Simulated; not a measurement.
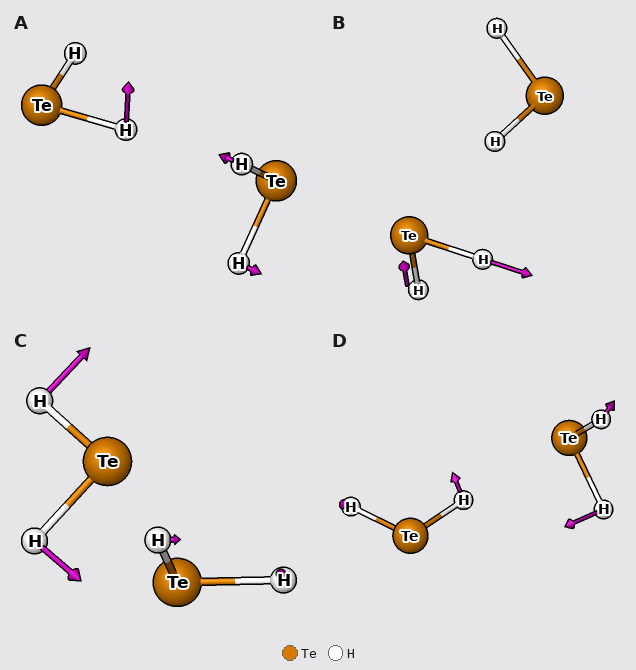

4 normal modes of one molecule or complex, as arrows. Harmonic vibrations computed with RKS PBE0-D4/def2-TZVP, core potentials on Te at a stationary point of the same level.

**Match the panels to the wavenumbers 62 cm⁻¹, 217 cm⁻¹, 891 cm⁻¹, 2174 cm⁻¹.**

A: 217 cm⁻¹
B: 2174 cm⁻¹, out-of-phase stretching of 2 Te–H bonds
C: 891 cm⁻¹, H–Te–H bending
D: 62 cm⁻¹

Timing: the PBE0-D4/def2-TZVP vibrational analysis behind this (6 atoms in its input) took 28 s on 4 threads of Arm Neoverse V2. The host was shared, so the time is rough. The program was a development build.
